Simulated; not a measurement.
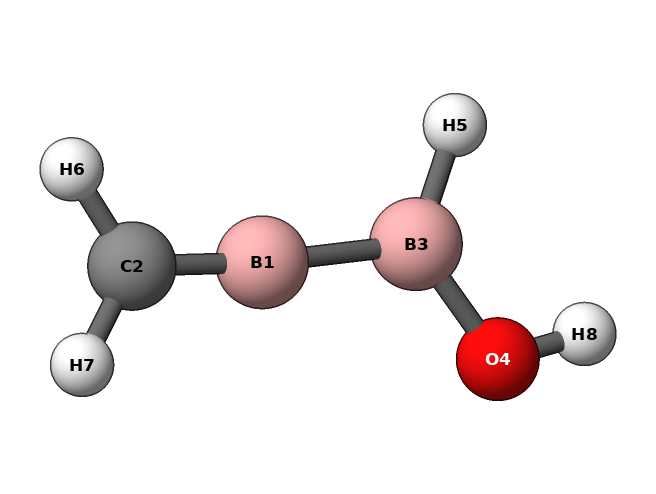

The questions are on Mulliken charges. The computed structure is the end point of a PBE0-D4/def2-TZVP optimisation. No frequency run is at hand to confirm it as a minimum. Level of theory: RKS PBE0-D4/def2-TZVP.

> Which atom carries the highest charge (most positive or least negative)?

H8 (0.33 e).

> And the lowest?

O4 (−0.37 e).

List the Mulliken charges.

| atom | value (e) |
| --- | --- |
| B1 | −0.17 |
| C2 | −0.28 |
| B3 | 0.19 |
| O4 | −0.37 |
| H5 | −0.01 |
| H6 | 0.15 |
| H7 | 0.16 |
| H8 | 0.33 |

Mulliken values depend strongly on the basis set and can even reverse the polarity of a bond.

The PBE0-D4/def2-TZVP run behind this (8 atoms in its input) needed 16 s on 2 threads of Arm Neoverse V2. The host was shared, so the time is rough. The program was a development build.
